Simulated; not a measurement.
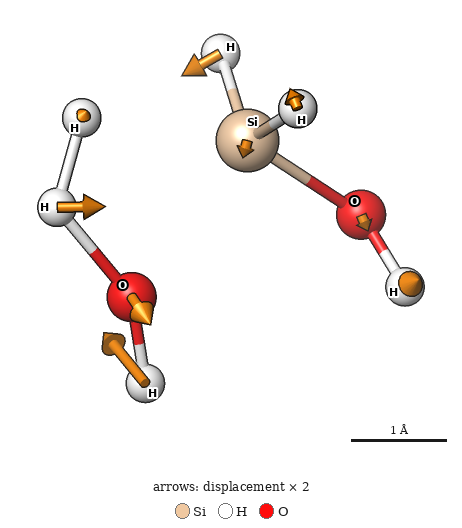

A constrained relaxation of SiH6O2. The starting structure is drawn; orange arrows show the displacements, magnified 2 times. The two geometries are superimposed by the best rigid fit.

A ball-and-stick model, seen at a tilt.

The reaction that was planned forms Si1–O7, H2–H6 and breaks Si1–H2, H6–O7 (atoms numbered from 1 in input order).

Theory: RKS PBE0-D4/def2-SVP. Settings: held fixed: the distance between atoms 1 (Si) and 7 (O), the distance between atoms 2 (H) and 6 (H), the distance between atoms 1 (Si) and 2 (H), the distance between atoms 6 (H) and 7 (O), counting from 1; force threshold 0.08 eV/Å; at most 120 steps.

Question: Which element moves most?

Answer: Hydrogen: up to 0.50 Å, against 0.25 Å for oxygen.

Question: What happened in the run?

Answer: The largest move after the best rigid fit is that of an H atom, 0.50 Å. By element the largest moves are H 0.50 Å, O 0.25 Å, Si 0.10 Å. Some distances before and after: H–Si 2.206 → 1.923 Å, O–Si 1.629 → 1.669 Å, H–Si 1.447 → 1.479 Å, H–O 0.954 → 0.962 Å. Bond angles that change, for instance: Si–O–H 124.2° → 116.0°, H–Si–H 127.0° → 121.5°, H–Si–O 95.0° → 100.4°. The optimiser took 8 steps.

Timing: the PBE0-D4/def2-SVP run behind this (9 atoms in its input) needed 13 s of wall time on 2 threads (processor not recorded). The program was a development build.
